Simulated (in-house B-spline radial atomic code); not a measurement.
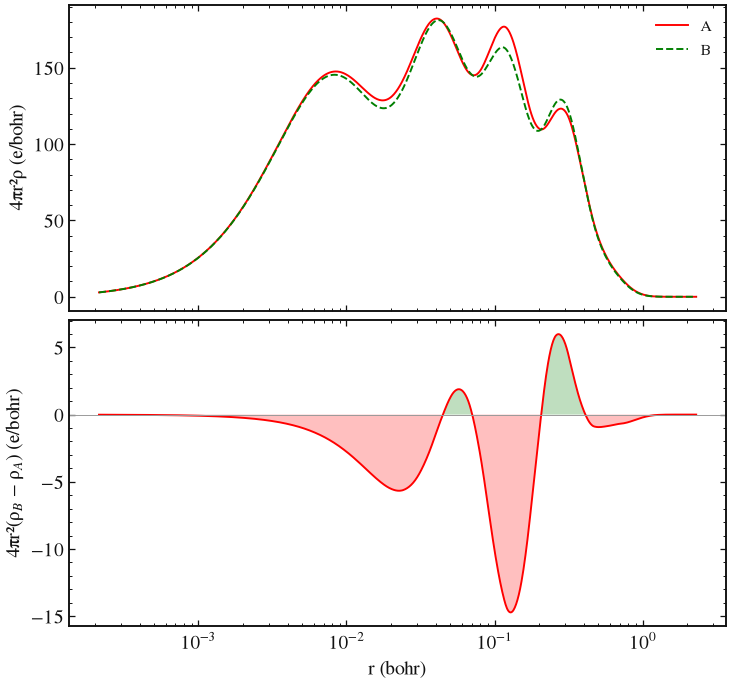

Two charge states of plutonium were computed: Pu³¹⁺ in [Ne] 3s2 3p4 3d10 4s2 4p6 4d10 4f14 5s2 5p3 (3p3/2: 4, 5p1/2: 1, 5p3/2: 2); Pu³⁰⁺ in [Kr] 4d9 4f14 5s2 5p3 (4d3/2: 4, 4d5/2: 5, 5p1/2: 1, 5p3/2: 2). The calculation used an in-house B-spline radial code at this level: Dirac-Hartree-Fock, average of configuration, Fermi nucleus, basis-set limit.

The plot shows both radial densities and the radial density of run B less that of run A; on the logarithmic r axis, areas aren't charges.

> Which run is A and which is B? Where does the charge move?

A is Pu³⁰⁺ in [Kr] 4d9 4f14 5s2 5p3 (4d3/2: 4, 4d5/2: 5, 5p1/2: 1, 5p3/2: 2); B is Pu³¹⁺ in [Ne] 3s2 3p4 3d10 4s2 4p6 4d10 4f14 5s2 5p3 (3p3/2: 4, 5p1/2: 1, 5p3/2: 2). B holds 0.72 electrons more than A where the difference is positive (most at r = 0.27 bohr) and 1.7 electrons fewer where it is negative (most at r = 0.13 bohr), a net change of −1. The energy of B less that of A is 11.35 keV.

Time and hardware: of two timed runs behind this, the shorter took 0.78 s of wall time and the longer 0.81 s, on one thread (processor not recorded).
